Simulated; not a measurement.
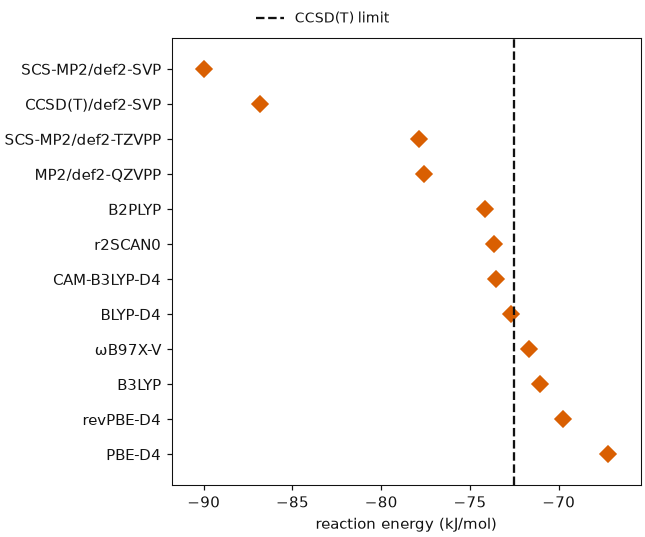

Electronic reaction energy of C₂H₆MgO (C[CH2][Mg][OH]) + C₂H₇N (CNC) → C₂H₇MgNO (C[N](C)[Mg][OH]) + C₂H₆ (CC) (SMILES in brackets) at several levels (functionals in def2-TZVPP unless a basis is named), isolated molecules at PBE0-D4 triple-zeta geometries, minima by their frequencies, no zero-point or thermal terms. The line is frozen-core CCSD(T) at the basis limit (MP2 extrapolated from triple and quadruple zeta, plus CCSD(T) less MP2 in a smaller set). B2PLYP holds a correlation term that converges slowly with the basis, so part of the distance to the limit is basis error. No dispersion term is added to B2PLYP, r2SCAN0 and B3LYP. The distance of SCS-MP2/def2-SVP, CCSD(T)/def2-SVP, SCS-MP2/def2-TZVPP and MP2/def2-QZVPP to the limit includes basis error.

Question: Which level comes closest to the line (CCSD(T) limit), and which misses most?

Answer: Closest BLYP-D4 (−72.7 kJ/mol), against −72.5 kJ/mol; farthest SCS-MP2/def2-SVP (−90.0 kJ/mol).

Question: Give the values.

Answer:
```
             level  kJ/mol  less CCSD(T) limit
  SCS-MP2/def2-SVP   −90.0               −17.4
  CCSD(T)/def2-SVP   −86.9               −14.3
SCS-MP2/def2-TZVPP   −77.9                −5.3
    MP2/def2-QZVPP   −77.6                −5.0
            B2PLYP   −74.2                −1.6
           r2SCAN0   −73.7                −1.1
      CAM-B3LYP-D4   −73.5                −1.0
           BLYP-D4   −72.7                −0.2
           ωB97X-V   −71.7                 0.9
             B3LYP   −71.0                 1.5
         revPBE-D4   −69.8                 2.8
            PBE-D4   −67.2                 5.3
     CCSD(T) limit   −72.5                 0.0
```

Known limits of this run: outer-core shells are correlated without core-valence functions, which makes the correlated values less sure; one conformer of each flexible molecule.
